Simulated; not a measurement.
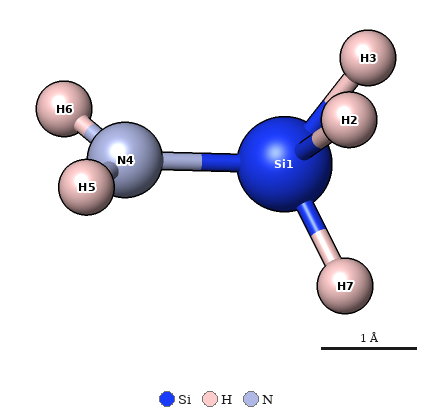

**Figure 1.** The input geometry (ball-and-stick view, seen on its broad side; atoms are numbered from 1 in the order of the input). Bond lengths as drawn: H–N 1.01 Å, H–Si 1.48 to 1.71 Å and N–Si 1.73 Å.

# Run report: SiNH$_{5}$, molecular dynamics (part 1 of 3)

System: SiNH$_{5}$.
Method: RKS B3LYP/6-31G*.

It belongs to a series of runs on one base structure; here: dynamics from the highest image of the converged band. Figures and captions count atoms from 1; the log counts them from 0 in places.

## Log
```
Engine: dft, x86_64-unknown-linux-gnu
Functional definition: B3LYP
  parameter a0 = 0.2
  parameter ax = 0.72
  parameter ac = 0.81
  exchange = (1 - a0 - ax)*slater_x + ax*b88_x + a0*exact_x
  correlation = (1 - ac)*vwn_rpa_c + ac*lyp_c
505 factors; integrals over basis functions are off by at most 7.2e-4 eV
mean field evaluation 1: about -9441.0865 eV, gradient 5.3e1 eV
mean field evaluation 2: about -9429.4611 eV, gradient 8.5e1 eV
mean field evaluation 4: about -9446.6432 eV, gradient 2.0e0 eV
mean field evaluation 8: about -9446.6624 eV, gradient 2.0e-2 eV
mean field -9446.66240258 eV, -347.1584401172 hartree, gradient 2.8e-5 eV, S^2 0.000000; 0 other end points of the search recorded, 0 dependent functions left out
the calculation of the forces begins
reference -9446.66260383 eV, -347.1584475128 hartree; 13, 13 occupied and 31, 31 virtual orbitals, 505 factors
md step     0: t =     0.00 fs  T =   300.0 K  F+E_penalty+E_count = -9446.66240258 eV  E_kin = 0.193890 eV  conserved = -9446.46851258 eV  (22 SCF iters)
these checks for a lower state are left out or cut short: starts, cluster_reference, orbital_swaps, neighbouring_geometries, increment
505 factors; integrals over basis functions are off by at most 7.1e-4 eV
mean field evaluation 16: about -9446.6555 eV, gradient 2.1e-3 eV
mean field -9446.65596236 eV, -347.1582034433 hartree, gradient 1.3e-5 eV, S^2 0.000000; 0 other end points of the search recorded, 0 dependent functions left out
the calculation of the forces begins
reference -9446.65616350 eV, -347.1582108352 hartree; 13, 13 occupied and 31, 31 virtual orbitals, 505 factors
md step     1: t =     0.50 fs  T =   290.3 K  F+E_penalty+E_count = -9446.65596236 eV  E_kin = 0.187637 eV  conserved = -9446.46832519 eV  (25 SCF iters)
[... from here on the SCF iterations and repeated set-up lines of each step are left out, up to the last step ...]
md step     2: t =     1.00 fs  T =   265.3 K  F+E_penalty+E_count = -9446.63946297 eV  E_kin = 0.171468 eV  conserved = -9446.46799468 eV  (27 SCF iters)
md step     3: t =     1.50 fs  T =   232.5 K  F+E_penalty+E_count = -9446.61788721 eV  E_kin = 0.150239 eV  conserved = -9446.46764809 eV  (27 SCF iters)
md step     4: t =     2.00 fs  T =   199.9 K  F+E_penalty+E_count = -9446.59659163 eV  E_kin = 0.129208 eV  conserved = -9446.46738396 eV  (24 SCF iters)
md step     5: t =     2.50 fs  T =   174.0 K  F+E_penalty+E_count = -9446.57970650 eV  E_kin = 0.112446 eV  conserved = -9446.46726020 eV  (24 SCF iters)
md step     6: t =     3.00 fs  T =   157.6 K  F+E_penalty+E_count = -9446.56916765 eV  E_kin = 0.101871 eV  conserved = -9446.46729632 eV  (24 SCF iters)
md step     7: t =     3.50 fs  T =   150.0 K  F+E_penalty+E_count = -9446.56439266 eV  E_kin = 0.096919 eV  conserved = -9446.46747367 eV  (25 SCF iters)
md step     8: t =     4.00 fs  T =   146.8 K  F+E_penalty+E_count = -9446.56260472 eV  E_kin = 0.094874 eV  conserved = -9446.46773085 eV  (24 SCF iters)
md step     9: t =     4.50 fs  T =   142.2 K  F+E_penalty+E_count = -9446.55985317 eV  E_kin = 0.091890 eV  conserved = -9446.46796366 eV  (23 SCF iters)
md step    10: t =     5.00 fs  T =   131.0 K  F+E_penalty+E_count = -9446.55269145 eV  E_kin = 0.084647 eV  conserved = -9446.46804452 eV  (23 SCF iters)
md step    11: t =     5.50 fs  T =   111.8 K  F+E_penalty+E_count = -9446.54012521 eV  E_kin = 0.072240 eV  conserved = -9446.46788522 eV  (24 SCF iters)
md step    12: t =     6.00 fs  T =    88.7 K  F+E_penalty+E_count = -9446.52486008 eV  E_kin = 0.057339 eV  conserved = -9446.46752090 eV  (24 SCF iters)
md step    13: t =     6.50 fs  T =    70.4 K  F+E_penalty+E_count = -9446.51262855 eV  E_kin = 0.045486 eV  conserved = -9446.46714285 eV  (24 SCF iters)
md step    14: t =     7.00 fs  T =    65.4 K  F+E_penalty+E_count = -9446.50923379 eV  E_kin = 0.042237 eV  conserved = -9446.46699665 eV  (22 SCF iters)
md step    15: t =     7.50 fs  T =    76.9 K  F+E_penalty+E_count = -9446.51689194 eV  E_kin = 0.049701 eV  conserved = -9446.46719075 eV  (22 SCF iters)
md step    16: t =     8.00 fs  T =   100.6 K  F+E_penalty+E_count = -9446.53263823 eV  E_kin = 0.065036 eV  conserved = -9446.46760210 eV  (24 SCF iters)
md step    17: t =     8.50 fs  T =   127.1 K  F+E_penalty+E_count = -9446.55013239 eV  E_kin = 0.082148 eV  conserved = -9446.46798465 eV  (24 SCF iters)
md step    18: t =     9.00 fs  T =   147.3 K  F+E_penalty+E_count = -9446.56333241 eV  E_kin = 0.095176 eV  conserved = -9446.46815645 eV  (24 SCF iters)
md step    19: t =     9.50 fs  T =   156.6 K  F+E_penalty+E_count = -9446.56932627 eV  E_kin = 0.101239 eV  conserved = -9446.46808728 eV  (24 SCF iters)
md step    20: t =    10.00 fs  T =   156.4 K  F+E_penalty+E_count = -9446.56893681 eV  E_kin = 0.101077 eV  conserved = -9446.46786011 eV  (25 SCF iters)
md step    21: t =    10.50 fs  T =   151.6 K  F+E_penalty+E_count = -9446.56555081 eV  E_kin = 0.097959 eV  conserved = -9446.46759165 eV  (25 SCF iters)
md step    22: t =    11.00 fs  T =   148.5 K  F+E_penalty+E_count = -9446.56332659 eV  E_kin = 0.095947 eV  conserved = -9446.46737918 eV  (23 SCF iters)
md step    23: t =    11.50 fs  T =   152.2 K  F+E_penalty+E_count = -9446.56562833 eV  E_kin = 0.098345 eV  conserved = -9446.46728333 eV  (23 SCF iters)
md step    24: t =    12.00 fs  T =   165.1 K  F+E_penalty+E_count = -9446.57401508 eV  E_kin = 0.106686 eV  conserved = -9446.46732860 eV  (24 SCF iters)
md step    25: t =    12.50 fs  T =   186.2 K  F+E_penalty+E_count = -9446.58782281 eV  E_kin = 0.120318 eV  conserved = -9446.46750528 eV  (24 SCF iters)
md step    26: t =    13.00 fs  T =   211.3 K  F+E_penalty+E_count = -9446.60432948 eV  E_kin = 0.136563 eV  conserved = -9446.46776642 eV  (24 SCF iters)
md step    27: t =    13.50 fs  T =   234.4 K  F+E_penalty+E_count = -9446.61953908 eV  E_kin = 0.151514 eV  conserved = -9446.46802463 eV  (24 SCF iters)
md step    28: t =    14.00 fs  T =   249.8 K  F+E_penalty+E_count = -9446.62959802 eV  E_kin = 0.161436 eV  conserved = -9446.46816237 eV  (24 SCF iters)
md step    29: t =    14.50 fs  T =   254.6 K  F+E_penalty+E_count = -9446.63262857 eV  E_kin = 0.164555 eV  conserved = -9446.46807320 eV  (24 SCF iters)
md step    30: t =    15.00 fs  T =   251.5 K  F+E_penalty+E_count = -9446.63030199 eV  E_kin = 0.162568 eV  conserved = -9446.46773449 eV  (23 SCF iters)
md step    31: t =    15.50 fs  T =   248.8 K  F+E_penalty+E_count = -9446.62806445 eV  E_kin = 0.160799 eV  conserved = -9446.46726590 eV  (24 SCF iters)
md step    32: t =    16.00 fs  T =   257.4 K  F+E_penalty+E_count = -9446.63323250 eV  E_kin = 0.166339 eV  conserved = -9446.46689352 eV  (23 SCF iters)
md step    33: t =    16.50 fs  T =   285.9 K  F+E_penalty+E_count = -9446.65159084 eV  E_kin = 0.184791 eV  conserved = -9446.46680021 eV  (24 SCF iters)
md step    34: t =    17.00 fs  T =   336.9 K  F+E_penalty+E_count = -9446.68470026 eV  E_kin = 0.217718 eV  conserved = -9446.46698214 eV  (23 SCF iters)
md step    35: t =    17.50 fs  T =   406.4 K  F+E_penalty+E_count = -9446.72995075 eV  E_kin = 0.262687 eV  conserved = -9446.46726401 eV  (23 SCF iters)
md step    36: t =    18.00 fs  T =   488.5 K  F+E_penalty+E_count = -9446.78316004 eV  E_kin = 0.315711 eV  conserved = -9446.46744869 eV  (23 SCF iters)
md step    37: t =    18.50 fs  T =   578.9 K  F+E_penalty+E_count = -9446.84156713 eV  E_kin = 0.374120 eV  conserved = -9446.46744700 eV  (23 SCF iters)
md step    38: t =    19.00 fs  T =   677.7 K  F+E_penalty+E_count = -9446.90529508 eV  E_kin = 0.438004 eV  conserved = -9446.46729110 eV  (23 SCF iters)
md step    39: t =    19.50 fs  T =   788.9 K  F+E_penalty+E_count = -9446.97697134 eV  E_kin = 0.509896 eV  conserved = -9446.46707562 eV  (23 SCF iters)
md step    40: t =    20.00 fs  T =   918.2 K  F+E_penalty+E_count = -9447.06032263 eV  E_kin = 0.593426 eV  conserved = -9446.46689710 eV  (23 SCF iters)
md step    41: t =    20.50 fs  T =  1070.4 K  F+E_penalty+E_count = -9447.15865094 eV  E_kin = 0.691824 eV  conserved = -9446.46682664 eV  (24 SCF iters)
md step    42: t =    21.00 fs  T =  1248.3 K  F+E_penalty+E_count = -9447.27366652 eV  E_kin = 0.806763 eV  conserved = -9446.46690400 eV  (23 SCF iters)
md step    43: t =    21.50 fs  T =  1450.8 K  F+E_penalty+E_count = -9447.40480748 eV  E_kin = 0.937667 eV  conserved = -9446.46714021 eV  (23 SCF iters)
md step    44: t =    22.00 fs  T =  1673.4 K  F+E_penalty+E_count = -9447.54904706 eV  E_kin = 1.081532 eV  conserved = -9446.46751500 eV  (23 SCF iters)
md step    45: t =    22.50 fs  T =  1908.2 K  F+E_penalty+E_count = -9447.70123093 eV  E_kin = 1.233259 eV  conserved = -9446.46797146 eV  (23 SCF iters)
md step    46: t =    23.00 fs  T =  2145.5 K  F+E_penalty+E_count = -9447.85502349 eV  E_kin = 1.386610 eV  conserved = -9446.46841339 eV  (23 SCF iters)
md step    47: t =    23.50 fs  T =  2376.2 K  F+E_penalty+E_count = -9448.00444853 eV  E_kin = 1.535723 eV  conserved = -9446.46872542 eV  (23 SCF iters)
md step    48: t =    24.00 fs  T =  2594.5 K  F+E_penalty+E_count = -9448.14565981 eV  E_kin = 1.676830 eV  conserved = -9446.46882954 eV  (23 SCF iters)
md step    49: t =    24.50 fs  T =  2799.5 K  F+E_penalty+E_count = -9448.27806160 eV  E_kin = 1.809303 eV  conserved = -9446.46875856 eV  (21 SCF iters)
md step    50: t =    25.00 fs  T =  2994.0 K  F+E_penalty+E_count = -9448.40370393 eV  E_kin = 1.935021 eV  conserved = -9446.46868291 eV  (21 SCF iters)
md step    51: t =    25.50 fs  T =  3180.9 K  F+E_penalty+E_count = -9448.52465874 eV  E_kin = 2.055841 eV  conserved = -9446.46881755 eV  (21 SCF iters)
md step    52: t =    26.00 fs  T =  3358.4 K  F+E_penalty+E_count = -9448.63980240 eV  E_kin = 2.170549 eV  conserved = -9446.46925379 eV  (21 SCF iters)
md step    53: t =    26.50 fs  T =  3517.8 K  F+E_penalty+E_count = -9448.74343871 eV  E_kin = 2.273561 eV  conserved = -9446.46987744 eV  (21 SCF iters)
md step    54: t =    27.00 fs  T =  3646.1 K  F+E_penalty+E_count = -9448.82692735 eV  E_kin = 2.356465 eV  conserved = -9446.47046190 eV  (21 SCF iters)
md step    55: t =    27.50 fs  T =  3730.8 K  F+E_penalty+E_count = -9448.88202838 eV  E_kin = 2.411201 eV  conserved = -9446.47082774 eV  (21 SCF iters)
md step    56: t =    28.00 fs  T =  3764.1 K  F+E_penalty+E_count = -9448.90365650 eV  E_kin = 2.432734 eV  conserved = -9446.47092249 eV  (21 SCF iters)
md step    57: t =    28.50 fs  T =  3744.4 K  F+E_penalty+E_count = -9448.89080309 eV  E_kin = 2.420012 eV  conserved = -9446.47079097 eV  (21 SCF iters)
md step    58: t =    29.00 fs  T =  3675.4 K  F+E_penalty+E_count = -9448.84593588 eV  E_kin = 2.375420 eV  conserved = -9446.47051538 eV  (21 SCF iters)
md step    59: t =    29.50 fs  T =  3564.2 K  F+E_penalty+E_count = -9448.77374812 eV  E_kin = 2.303573 eV  conserved = -9446.47017536 eV  (21 SCF iters)
md step    60: t =    30.00 fs  T =  3419.6 K  F+E_penalty+E_count = -9448.67990227 eV  E_kin = 2.210071 eV  conserved = -9446.46983112 eV  (23 SCF iters)
md step    61: t =    30.50 fs  T =  3250.1 K  F+E_penalty+E_count = -9448.57004423 eV  E_kin = 2.100519 eV  conserved = -9446.46952494 eV  (22 SCF iters)
md step    62: t =    31.00 fs  T =  3063.3 K  F+E_penalty+E_count = -9448.44912211 eV  E_kin = 1.979842 eV  conserved = -9446.46928047 eV  (22 SCF iters)
md step    63: t =    31.50 fs  T =  2865.4 K  F+E_penalty+E_count = -9448.32103124 eV  E_kin = 1.851932 eV  conserved = -9446.46909878 eV  (22 SCF iters)
md step    64: t =    32.00 fs  T =  2660.8 K  F+E_penalty+E_count = -9448.18863049 eV  E_kin = 1.719675 eV  conserved = -9446.46895520 eV  (22 SCF iters)
md step    65: t =    32.50 fs  T =  2453.0 K  F+E_penalty+E_count = -9448.05417284 eV  E_kin = 1.585373 eV  conserved = -9446.46879948 eV  (22 SCF iters)
md step    66: t =    33.00 fs  T =  2245.9 K  F+E_penalty+E_count = -9447.92011219 eV  E_kin = 1.451538 eV  conserved = -9446.46857375 eV  (22 SCF iters)
md step    67: t =    33.50 fs  T =  2045.1 K  F+E_penalty+E_count = -9447.78997589 eV  E_kin = 1.321723 eV  conserved = -9446.46825334 eV  (21 SCF iters)
md step    68: t =    34.00 fs  T =  1858.0 K  F+E_penalty+E_count = -9447.66869342 eV  E_kin = 1.200807 eV  conserved = -9446.46788674 eV  (22 SCF iters)
md step    69: t =    34.50 fs  T =  1693.1 K  F+E_penalty+E_count = -9447.56181460 eV  E_kin = 1.094220 eV  conserved = -9446.46759459 eV  (22 SCF iters)
md step    70: t =    35.00 fs  T =  1556.9 K  F+E_penalty+E_count = -9447.47369910 eV  E_kin = 1.006201 eV  conserved = -9446.46749844 eV  (22 SCF iters)
md step    71: t =    35.50 fs  T =  1451.5 K  F+E_penalty+E_count = -9447.40574264 eV  E_kin = 0.938116 eV  conserved = -9446.46762698 eV  (23 SCF iters)
md step    72: t =    36.00 fs  T =  1374.1 K  F+E_penalty+E_count = -9447.35598443 eV  E_kin = 0.888094 eV  conserved = -9446.46789024 eV  (23 SCF iters)
md step    73: t =    36.50 fs  T =  1318.8 K  F+E_penalty+E_count = -9447.32047451 eV  E_kin = 0.852333 eV  conserved = -9446.46814121 eV  (23 SCF iters)
md step    74: t =    37.00 fs  T =  1280.0 K  F+E_penalty+E_count = -9447.29550439 eV  E_kin = 0.827240 eV  conserved = -9446.46826425 eV  (23 SCF iters)
md step    75: t =    37.50 fs  T =  1255.2 K  F+E_penalty+E_count = -9447.27942902 eV  E_kin = 0.811217 eV  conserved = -9446.46821231 eV  (23 SCF iters)
md step    76: t =    38.00 fs  T =  1246.2 K  F+E_penalty+E_count = -9447.27344136 eV  E_kin = 0.805441 eV  conserved = -9446.46800004 eV  (22 SCF iters)
md step    77: t =    38.50 fs  T =  1259.0 K  F+E_penalty+E_count = -9447.28135590 eV  E_kin = 0.813676 eV  conserved = -9446.46768019 eV  (22 SCF iters)
md step    78: t =    39.00 fs  T =  1301.9 K  F+E_penalty+E_count = -9447.30873053 eV  E_kin = 0.841402 eV  conserved = -9446.46732828 eV  (23 SCF iters)
md step    79: t =    39.50 fs  T =  1384.1 K  F+E_penalty+E_count = -9447.36158089 eV  E_kin = 0.894545 eV  conserved = -9446.46703620 eV  (22 SCF iters)
md step    80: t =    40.00 fs  T =  1513.1 K  F+E_penalty+E_count = -9447.44482359 eV  E_kin = 0.977915 eV  conserved = -9446.46690843 eV  (22 SCF iters)
md step    81: t =    40.50 fs  T =  1692.0 K  F+E_penalty+E_count = -9447.56058251 eV  E_kin = 1.093542 eV  conserved = -9446.46704090 eV  (23 SCF iters)
md step    82: t =    41.00 fs  T =  1917.4 K  F+E_penalty+E_count = -9447.70669301 eV  E_kin = 1.239206 eV  conserved = -9446.46748678 eV  (21 SCF iters)
md step    83: t =    41.50 fs  T =  2178.2 K  F+E_penalty+E_count = -9447.87595876 eV  E_kin = 1.407744 eV  conserved = -9446.46821427 eV  (21 SCF iters)
md step    84: t =    42.00 fs  T =  2456.5 K  F+E_penalty+E_count = -9448.05675088 eV  E_kin = 1.587660 eV  conserved = -9446.46909115 eV  (21 SCF iters)
md step    85: t =    42.50 fs  T =  2731.3 K  F+E_penalty+E_count = -9448.23513165 eV  E_kin = 1.765214 eV  conserved = -9446.46991807 eV  (21 SCF iters)
md step    86: t =    43.00 fs  T =  2982.2 K  F+E_penalty+E_count = -9448.39790897 eV  E_kin = 1.927384 eV  conserved = -9446.47052545 eV  (21 SCF iters)
md step    87: t =    43.50 fs  T =  3194.1 K  F+E_penalty+E_count = -9448.53518920 eV  E_kin = 2.064322 eV  conserved = -9446.47086741 eV  (22 SCF iters)
md step    88: t =    44.00 fs  T =  3357.6 K  F+E_penalty+E_count = -9448.64106793 eV  E_kin = 2.170035 eV  conserved = -9446.47103331 eV  (22 SCF iters)
md step    89: t =    44.50 fs  T =  3467.8 K  F+E_penalty+E_count = -9448.71237127 eV  E_kin = 2.241228 eV  conserved = -9446.47114313 eV  (22 SCF iters)
md step    90: t =    45.00 fs  T =  3521.2 K  F+E_penalty+E_count = -9448.74698812 eV  E_kin = 2.275773 eV  conserved = -9446.47121522 eV  (22 SCF iters)
md step    91: t =    45.50 fs  T =  3516.1 K  F+E_penalty+E_count = -9448.74362485 eV  E_kin = 2.272467 eV  conserved = -9446.47115788 eV  (21 SCF iters)
md step    92: t =    46.00 fs  T =  3453.8 K  F+E_penalty+E_count = -9448.70308926 eV  E_kin = 2.232202 eV  conserved = -9446.47088758 eV  (21 SCF iters)
md step    93: t =    46.50 fs  T =  3340.7 K  F+E_penalty+E_count = -9448.62953211 eV  E_kin = 2.159125 eV  conserved = -9446.47040700 eV  (21 SCF iters)
md step    94: t =    47.00 fs  T =  3188.3 K  F+E_penalty+E_count = -9448.53040925 eV  E_kin = 2.060605 eV  conserved = -9446.46980376 eV  (21 SCF iters)
md step    95: t =    47.50 fs  T =  3010.9 K  F+E_penalty+E_count = -9448.41516375 eV  E_kin = 1.945970 eV  conserved = -9446.46919408 eV  (21 SCF iters)
md step    96: t =    48.00 fs  T =  2823.4 K  F+E_penalty+E_count = -9448.29342472 eV  E_kin = 1.824750 eV  conserved = -9446.46867506 eV  (21 SCF iters)
md step    97: t =    48.50 fs  T =  2638.3 K  F+E_penalty+E_count = -9448.17345514 eV  E_kin = 1.705148 eV  conserved = -9446.46830717 eV  (21 SCF iters)
md step    98: t =    49.00 fs  T =  2464.8 K  F+E_penalty+E_count = -9448.06113750 eV  E_kin = 1.593017 eV  conserved = -9446.46812014 eV  (21 SCF iters)
md step    99: t =    49.50 fs  T =  2307.5 K  F+E_penalty+E_count = -9447.95947619 eV  E_kin = 1.491362 eV  conserved = -9446.46811431 eV  (21 SCF iters)
md step   100: t =    50.00 fs  T =  2166.7 K  F+E_penalty+E_count = -9447.86859275 eV  E_kin = 1.400336 eV  conserved = -9446.46825724 eV  (21 SCF iters)
md step   101: t =    50.50 fs  T =  2039.0 K  F+E_penalty+E_count = -9447.78626151 eV  E_kin = 1.317782 eV  conserved = -9446.46847913 eV  (21 SCF iters)
md step   102: t =    51.00 fs  T =  1919.2 K  F+E_penalty+E_count = -9447.70903619 eV  E_kin = 1.240358 eV  conserved = -9446.46867804 eV  (22 SCF iters)
md step   103: t =    51.50 fs  T =  1802.7 K  F+E_penalty+E_count = -9447.63384876 eV  E_kin = 1.165099 eV  conserved = -9446.46874960 eV  (23 SCF iters)
md step   104: t =    52.00 fs  T =  1688.0 K  F+E_penalty+E_count = -9447.55959429 eV  E_kin = 1.090951 eV  conserved = -9446.46864320 eV  (22 SCF iters)
md step   105: t =    52.50 fs  T =  1577.3 K  F+E_penalty+E_count = -9447.48785081 eV  E_kin = 1.019436 eV  conserved = -9446.46841473 eV  (22 SCF iters)
md step   106: t =    53.00 fs  T =  1475.8 K  F+E_penalty+E_count = -9447.42200097 eV  E_kin = 0.953784 eV  conserved = -9446.46821704 eV  (22 SCF iters)
md step   107: t =    53.50 fs  T =  1387.6 K  F+E_penalty+E_count = -9447.36497421 eV  E_kin = 0.896776 eV  conserved = -9446.46819833 eV  (22 SCF iters)
md step   108: t =    54.00 fs  T =  1313.2 K  F+E_penalty+E_count = -9447.31709945 eV  E_kin = 0.848714 eV  conserved = -9446.46838589 eV  (22 SCF iters)
md step   109: t =    54.50 fs  T =  1248.8 K  F+E_penalty+E_count = -9447.27575568 eV  E_kin = 0.807091 eV  conserved = -9446.46866504 eV  (22 SCF iters)
md step   110: t =    55.00 fs  T =  1188.7 K  F+E_penalty+E_count = -9447.23713440 eV  E_kin = 0.768269 eV  conserved = -9446.46886519 eV  (22 SCF iters)
md step   111: t =    55.50 fs  T =  1129.5 K  F+E_penalty+E_count = -9447.19886651 eV  E_kin = 0.730009 eV  conserved = -9446.46885748 eV  (22 SCF iters)
md step   112: t =    56.00 fs  T =  1073.0 K  F+E_penalty+E_count = -9447.16206601 eV  E_kin = 0.693484 eV  conserved = -9446.46858212 eV  (22 SCF iters)
md step   113: t =    56.50 fs  T =  1027.8 K  F+E_penalty+E_count = -9447.13227127 eV  E_kin = 0.664240 eV  conserved = -9446.46803160 eV  (22 SCF iters)
```

Timing: the B3LYP/6-31G* dynamics run behind this (7 atoms in its input) needed 1.9 min of wall time on one thread of Intel Xeon 6975P-C (Granite Rapids), with a peak memory of 0.11 GiB. Launch command: `dft run input.yaml --threads 1 --pin off --max-ram 2048MiB --backend cpu --events-out ev --progress --plain --runs-dir out`. The host was shared, and the program was a development build.
